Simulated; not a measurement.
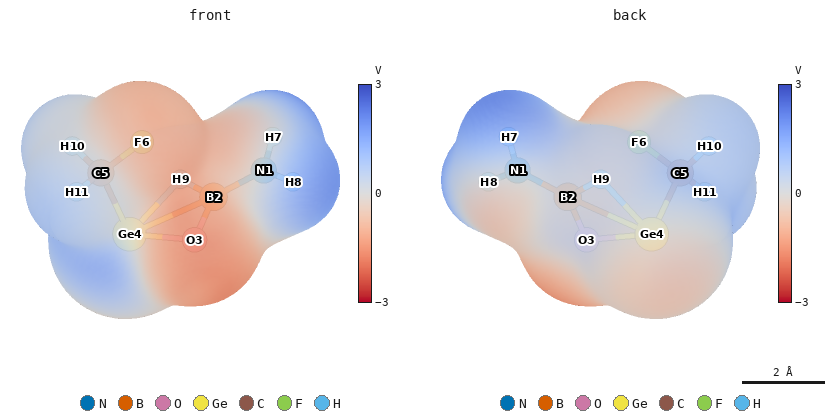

Figure 1: CH5BFGeNO. The electrostatic potential painted on the density surface at 0.002 e/bohr³, seen from the front and from behind; the colour scale runs from red (negative) to blue (positive).

The calculation used RKS LDA/def2-SVP.

Input

```
crystal:
  periodic: [false, false, false]
  atoms:
    - { symbol: "N", position_ang: [-2.309, -0.085, 0.4391] }
    - { symbol: B, position_ang: [-1.3204, 0.4823, -0.5476] }
    - { symbol: O, position_ang: [-0.4728, 1.5769, -0.9567] }
    - { symbol: Ge, position_ang: [0.7364, 0.2506, -1.1806] }
    - { symbol: C, position_ang: [1.6941, -0.2759, 0.3748] }
    - { symbol: F, position_ang: [1.1275, -1.3728, 0.9707] }
    - { symbol: H, position_ang: [-1.8818, -0.8203, 0.9578] }
    - { symbol: H, position_ang: [-2.5007, 0.7417, 1.1083] }
    - { symbol: H, position_ang: [-2.13757, -0.16121, -1.08336] }
    - { symbol: H, position_ang: [2.7377, -0.4935, 0.1149] }
    - { symbol: H, position_ang: [1.6802, 0.5669, 1.1437] }
basis:
  gaussian: { orbitals: def2-SVP }
hamiltonian:
  xc: lda
relax:
  f_tol: 0.02
  max_steps: 50
output:
  orbitals: {}
```

Run with:

```sh
dft run input.yaml --threads 2 --pin off --max-ram 3072MiB --backend cpu --events-out ev --progress --plain --runs-dir out
```

The fields are those of the relaxed geometry.

Question: Describe the electrostatic potential map.

Answer: The most negative region (about −1.6 V) lies over O3, the most positive (about +2.0 V) over H7. O3 is a likely acceptor of a hydrogen bond.

Timing: the LDA/def2-SVP relaxation behind this (11 atoms in its input) took 17 s on 2 threads of AMD EPYC 9B45 (Zen 5), with a peak memory of 0.23 GiB. The host was shared, and the program was a development build.
